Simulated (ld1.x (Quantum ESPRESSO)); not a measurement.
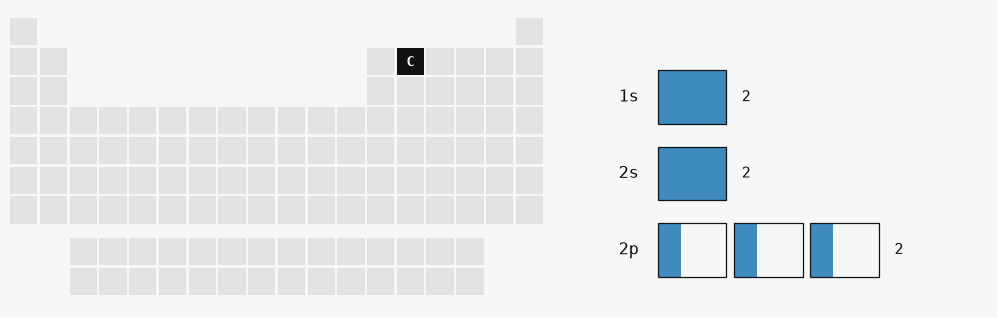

Left, the place of carbon in the periodic table; right, the valence shells of the reference configuration: a box for each of the 2l + 1 orbitals, shaded by the share of the shell that is filled, with the electron count at the right.

# Pseudopotential generation for C

- system: carbon (C, Z = 6), core none, reference valence 1s2 2s2 2p2, valence charge 6.
- method: PAW potential, PBE, non-relativistic, made with ld1.x (Quantum ESPRESSO) 7.5

## Results in brief

- outcome: generated
- cutoffs needed: 300 Ry and over 300 Ry (the cutoffs, on a coarse ladder, from which the occupation-weighted sum of valence levels, in a spherical-Bessel basis at the reference potential, stays within 10 and 1 mRy of its value at 400 Ry); ghost states and empty shells don't enter this sum
- ghost test: no ghost state below the valence levels in the s, p, d, f channels (spherical-Bessel basis up to 400 Ry, 20 bohr box)
- configuration tests: test run stopped at test 1 of 7 (negative rho)
- lowest eigenvalue of the overlap operator S in a Bessel basis (separate test): 0.19 (s channel)
- range over which the phases arctan(r u′/u) at the test radius agree within 0.05 rad (a looser test near the poles than one of phase shifts): s: over the whole range computed; p: up to about 1.3 Ry; d: up to about 4.2 Ry
- hardware: 1 CPU thread, shared host
- wall time: 0.71 s

## Input
```
 &input
   title='C', zed=6., rel=0, dft='PBE', iswitch=3,
   config='[He] 2s2 2p2 3d-2',
   nld=3, rlderiv=2.75, eminld=-22.0, emaxld=5.0, deld=0.1
 /
 &inputp
   pseudotype=3, lpaw=.true., tm=.true., lloc=-2, rcloc=1.25,
   nlcc=.false.,
   which_augfun='GAUSS', rmatch_augfun=0.55,
   file_pseudopw='C.UPF', file_wfcaegen='ae.wfc', file_wfcncgen='nc.wfc', file_beta='beta', file_chi='chi', file_wfcusgen='us.wfc'
 /
5
1S  1  0   2.00   0.00  0.55  0.60  0.0
2S  2  0   2.00   0.00  0.55  0.60  0.0
2P  2  1   2.00   0.00  2.15  2.55  0.0
2P  2  1   0.00   0.80  2.15  2.55  0.0
3D  3  2  -2.00   0.25  1.80  2.10  0.0
 &test
   configts(1)='1s2 2s2 2p2'
 /
```

## Input of the test run
```
 &input
   title='C', zed=6., rel=0, dft='PBE', iswitch=2,
   config='[He] 2s2 2p2 3d-2'
 /
 &test
   file_pseudo='C.UPF', nconf=8,
   configts(1)='1s2 2s2 2p2',
   configts(2)='1s2 2s2 2p1',
   configts(3)='1s2 2s2 2p0',
   configts(4)='1s2 2s1 2p0',
   configts(5)='1s2 2s2 2p2.3',
   configts(6)='1s2 2s1 2p3',
   configts(7)='1s2 2s0 2p4',
   configts(8)='1s2 2s0 2p0'
 /
```

Run as:
```bash
ld1.x < C.in > C.out
```

## Log
```
     Program LD1 v.7.5

     !!!!!!!!!!!!!!!!!!! WARNING !!!!!!!!!!!!!!!!!!!!!!!
     Message from routine ld1_readin:
     US requires at least two energies per channel 3D
     !!!!!!!!!!!!!!!!!!!!!!!!!!!!!!!!!!!!!!!!!!!!!!!!!!!
     --------------------------- All-electron run ----------------------------

     C

     atomic number is  6.00
     dft =PBE   lsd =0 sic =0 latt =0  beta=0.20 tr2=1.0E-14
     Exchange-correlation= PBE
                           (   1   4   3   4   0   0   0)
     mesh =1073 r(mesh) = 100.30751 a.u. xmin = -7.00 dx = 0.01250
     1 Ry =  13.60569312 eV

     n l     nl                  e(Ry)          e(Ha)          e(eV)
     1 0     1S 1( 2.00)       -20.0841       -10.0421      -273.2582
     2 0     2S 1( 2.00)        -1.0098        -0.5049       -13.7391
     2 1     2P 1( 2.00)        -0.3887        -0.1944        -5.2888

     final scf error:  9.1E-15 reached in  35 iterations

     Etot =     -75.496848 Ry,     -37.748424 Ha,   -1027.186944 eV

     Ekin =      75.233286 Ry,      37.616643 Ha,    1023.600998 eV
     Encl =    -175.955993 Ry,     -87.977997 Ha,   -2394.003250 eV
     Eh   =      35.376254 Ry,      17.688127 Ha,     481.318457 eV
     Exc  =     -10.150394 Ry,      -5.075197 Ha,    -138.103149 eV

     normalization and overlap integrals

     s(1S/1S) =  1.000000  <r> =   0.2708  <r2> =    0.0994  r(max) =   0.1730
     s(2S/2S) =  1.000000  <r> =   1.5723  <r2> =    2.9943  r(max) =   1.2162
     s(2P/2P) =  1.000000  <r> =   1.7997  <r2> =    4.2578  r(max) =   1.2011

     ------------------------ End of All-electron run ------------------------

     --------------------- Generating PAW atomic setup --------------------

      Generating local potential from pseudized AE potential:
      Matching radius rcloc =   1.2500
      Enforcing V''(0)=0 (lloc=-2)

      Local pseudo, rcloc= 1.263 Estimated cut-off energy=    18.72 Ry

      Computing core charge for PAW:
      Integrated core pseudo-charge :   0.00
      Wfc-us  1S rcutus= 0.596  Estimated cut-off energy=   147.10 Ry
      Wfc-us  2S rcutus= 0.596  Estimated cut-off energy=   321.35 Ry
      Wfc-us  2P rcutus= 2.543  Estimated cut-off energy=    12.37 Ry
      Wfc-us  2P rcutus= 2.543  Estimated cut-off energy=    24.69 Ry
      Wfc-us  3D rcutus= 2.082  Estimated cut-off energy=    23.68 Ry

     Required augmentation: GAUSS   radius:    0.550000
     Message from routine us2paw:
     GAUSS augmentation functions are ususally harder than BESSEL; use BESSEL instead unless you have discontinuity in local potential

     Estimated PAW energy =  -75.496848 Ryd

     The PAW screened D coefficients
   -25.77995    -6.06933     0.00000     0.00000     0.00000
    -6.06933    -6.21859     0.00000     0.00000     0.00000
     0.00000     0.00000    -0.34975    -0.09140     0.00000
     0.00000     0.00000    -0.09140    -0.87277     0.00000
     0.00000     0.00000     0.00000     0.00000    -0.00696

     The PAW descreened D coefficients (US)
   -22.82429    -6.30700     0.00000     0.00000     0.00000
    -6.30700    -6.39845     0.00000     0.00000     0.00000
     0.00000     0.00000     3.65920    -0.57116     0.00000
     0.00000     0.00000    -0.57116    -4.82849     0.00000
     0.00000     0.00000     0.00000     0.00000    -0.03513

     ------------------- End of pseudopotential generation -------------------

     --------------------------- All-electron run ----------------------------

     C

     atomic number is  6.00
     dft = SLA  PW   PBX  PBC   lsd =0 sic =0 latt =0  beta=0.20 tr2=1.0E-14
     Exchange-correlation=  SLA  PW   PBX  PBC
                           (   1   4   3   4   0   0   0)
     mesh =1073 r(mesh) = 100.30751 a.u. xmin = -7.00 dx = 0.01250
     1 Ry =  13.60569312 eV

     n l     nl                  e(Ry)          e(Ha)          e(eV)
     1 0     1S 1( 2.00)       -20.0841       -10.0421      -273.2582
     2 0     2S 1( 2.00)        -1.0098        -0.5049       -13.7391
     2 1     2P 1( 2.00)        -0.3887        -0.1944        -5.2888

     final scf error:  9.1E-15 reached in  35 iterations

     Etot =     -75.496848 Ry,     -37.748424 Ha,   -1027.186944 eV

     Ekin =      75.233286 Ry,      37.616643 Ha,    1023.600998 eV
     Encl =    -175.955993 Ry,     -87.977997 Ha,   -2394.003250 eV
     Eh   =      35.376254 Ry,      17.688127 Ha,     481.318457 eV
     Exc  =     -10.150394 Ry,      -5.075197 Ha,    -138.103149 eV

     normalization and overlap integrals

     s(1S/1S) =  1.000000  <r> =   0.2708  <r2> =    0.0994  r(max) =   0.1730
     s(2S/2S) =  1.000000  <r> =   1.5723  <r2> =    2.9943  r(max) =   1.2162
     s(2P/2P) =  1.000000  <r> =   1.7997  <r2> =    4.2578  r(max) =   1.2011

     ------------------------ End of All-electron run ------------------------

     Computing logarithmic derivative in   2.75801
     Computing logarithmic derivative in   2.75801
     Computing the partial wave expansion
     R is outside the sphere for l=    0 j= 0.00
     R is outside the sphere for l=    0 j= 0.00
     R is outside the sphere for l=    1 j= 0.00
     R is outside the sphere for l=    1 j= 0.00
     R is outside the sphere for l=    2 j= 0.00

     ---------------------- Testing the pseudopotential ----------------------

     C

     atomic number is  6.00   valence charge is  6.00
     dft = SLA  PW   PBX  PBC   lsd =0 sic =0 latt =0  beta=0.20 tr2=1.0E-14
     mesh =1073 r(mesh) = 100.30751 xmin = -7.00 dx = 0.01250

     n l     nl             e AE (Ry)        e PS (Ry)    De AE-PS (Ry)
     1 0     1S   1( 2.00)      -20.08411      -20.08411        0.00000
     2 0     2S   1( 2.00)       -1.00980       -1.00980        0.00000
     2 1     2P   1( 2.00)       -0.38872       -0.38872        0.00000

     eps = 5.8E-15  iter =  1

     Etot =     -75.496848 Ry,     -37.748424 Ha,   -1027.186944 eV
     Etotps =   -75.496848 Ry,     -37.748424 Ha,   -1027.186944 eV

     Ekin =      75.233341 Ry,      37.616670 Ha,    1023.601746 eV
     Encl =    -175.956049 Ry,     -87.978024 Ha,   -2394.004001 eV
     Ehrt =      35.376254 Ry,      17.688127 Ha,     481.318461 eV
     Ecxc =     -10.150394 Ry,      -5.075197 Ha,    -138.103150 eV

     ---------------------- End of pseudopotential test ----------------------
```

## Output of the test run (extracts)
```
     ---------------------- Testing the pseudopotential ----------------------

     C

     atomic number is  6.00   valence charge is  6.00
     dft =SLA  PW   PBX  PBC   lsd =0 sic =0 latt =0  beta=0.20 tr2=1.0E-14
     mesh =1073 r(mesh) = 100.30751 xmin = -7.00 dx = 0.01250

     n l     nl             e AE (Ry)        e PS (Ry)    De AE-PS (Ry)
     1 0     1S   1( 2.00)      -20.08411      -20.08411       -0.00000
     2 0     2S   1( 2.00)       -1.00980       -1.00980       -0.00000
     2 1     2P   1( 2.00)       -0.38872       -0.38872       -0.00000

     eps = 5.3E-15  iter =  1

     Etot =     -75.496848 Ry,     -37.748424 Ha,   -1027.186944 eV
     Etotps =   -75.496848 Ry,     -37.748424 Ha,   -1027.186944 eV

     Ekin =      75.233341 Ry,      37.616670 Ha,    1023.601746 eV
     Encl =    -175.956049 Ry,     -87.978024 Ha,   -2394.004000 eV
     Ehrt =      35.376254 Ry,      17.688127 Ha,     481.318461 eV
     Ecxc =     -10.150394 Ry,      -5.075197 Ha,    -138.103150 eV

     ---------------------- End of pseudopotential test ----------------------
```

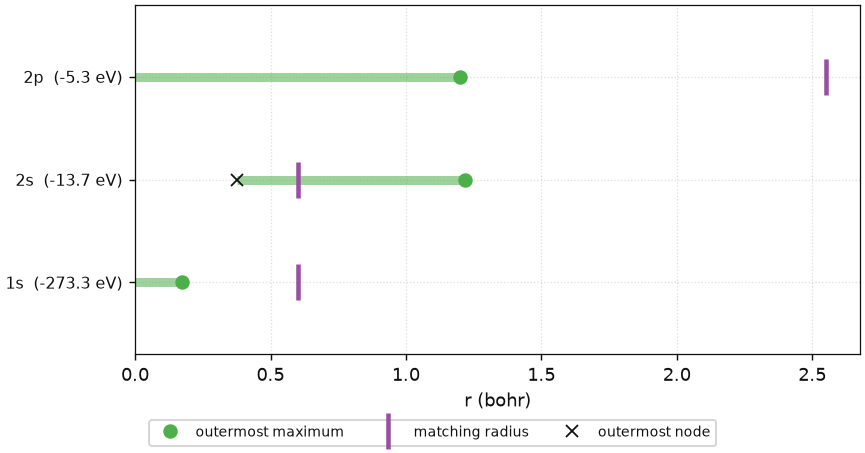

Outer shells of the all-electron reference atom: each bar runs from the outermost node (or the nucleus) to the outermost maximum of u(r); the tick is the radius chosen for the pseudo-wave. Shells without a tick have no pseudo-wave of their own. Levels, nodes and maxima are from ld1.x, non-relativistic.

- Radii against the shells: 1s: 0.60 bohr, outside the maximum; 2s: 0.60 bohr, between node and maximum; 2p: 2.55 bohr, outside the maximum.

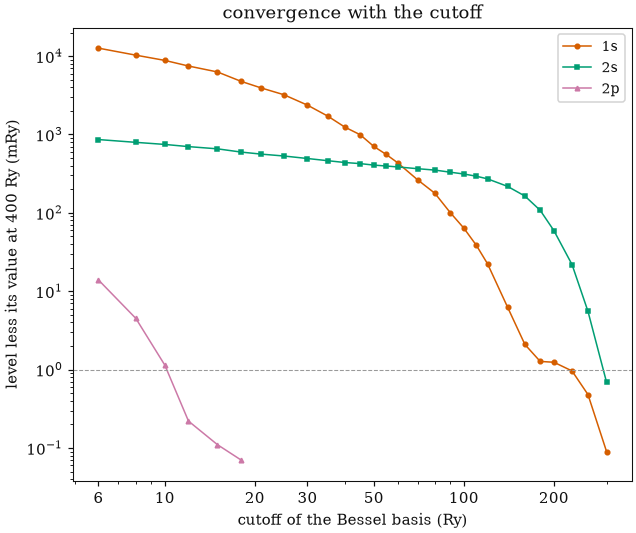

The pseudo-atom Hamiltonian at the reference potential is diagonalised in spherical Bessel functions (20 bohr box) up to the cutoff. Curves: distance of each valence level from its value at 400 Ry.

- Cutoffs from which each level stays within 1 mRy: 1s: 230 Ry; 2s: 300 Ry; 2p: 12 Ry.
- Hardest occupied shell: 2s: its level needs 300 Ry to come within 1 mRy, against 230 Ry for 1s.
- Cutoffs for 10 and 1 mRy in the occupation-weighted sum of levels: 300 Ry and over 300 Ry, on the ladder of cutoffs that was run.

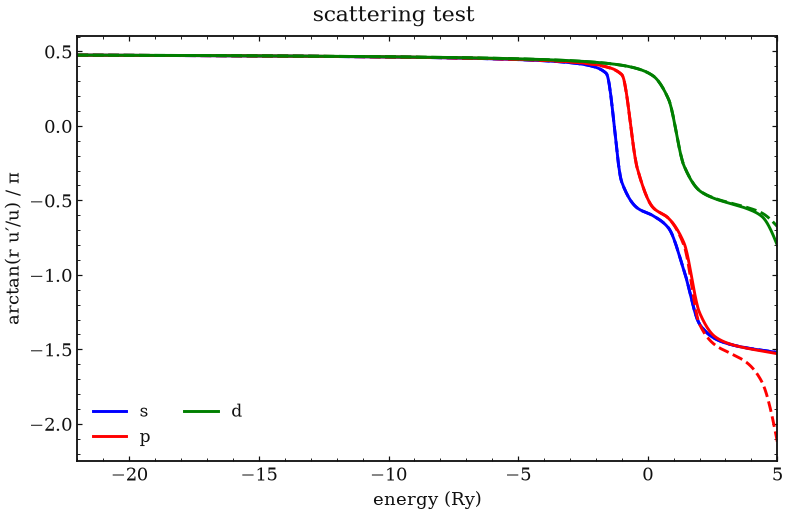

Unwrapped phase arctan(r u′/u) in units of π against energy, all-electron (solid) and pseudo (dashed); the pseudo phase is matched to the all-electron one at the reference energy. Here u = r R(r). A near-vertical step is a level narrower than the spacing of the points behind the curves.

- First channel to depart above its reference energy: the p channel: its phase error passes 0.05 rad 1.7 Ry above its reference energy, against 4.0 Ry for d.
- Range over which the phases agree within 0.05 rad: s: over the whole range drawn; p: up to about 1.3 Ry; d: up to about 4.2 Ry.
